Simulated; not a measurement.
# Bond angles in 85GeO₂–15Li₂O (mol %) glass

An 85GeO₂–15Li₂O (mol %) glass at 3.53 g/cm³. 78 atoms were held at 4000 K as a melt, then quenched to 300 K at 10 K/ps, with the pair potential of Pedone and co-workers (2006); the structure is a snapshot at 300 K.

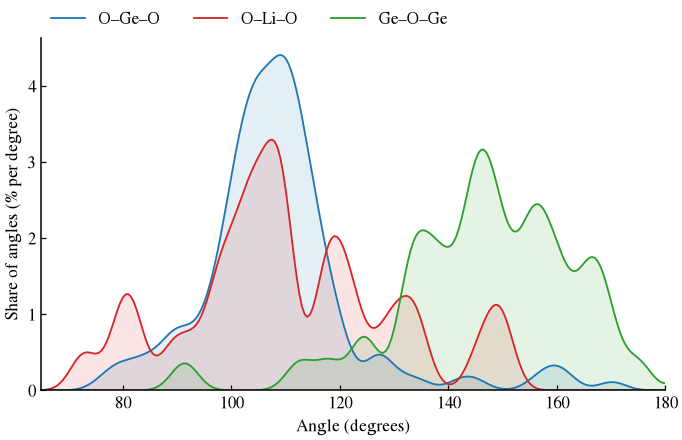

The O–Ge–O angles average 108.6° with a standard deviation of 14.6°; 18 of the 22 Ge atoms have four neighbours and 4 five, counted to 2.6 Å. The O–Li–O angles average 110.4° with a standard deviation of 19.0°; 4 of the 8 Li atoms have four neighbours, 3 three and 1 two, counted to 2.6 Å. The Ge–O–Ge angles average 146.5° with a standard deviation of 16.3°. The curves are smoothed by 2.5°.

Unless a measurement is named, the values are calculated.

Cost of the run (SCF, PBEsol, Li4Ge11O24, 78 atoms, k-mesh 1×1×1, cutoff 420 eV): 6.2 s of wall time on 4 threads of Intel Xeon Platinum 8488C (Sapphire Rapids), shared host.
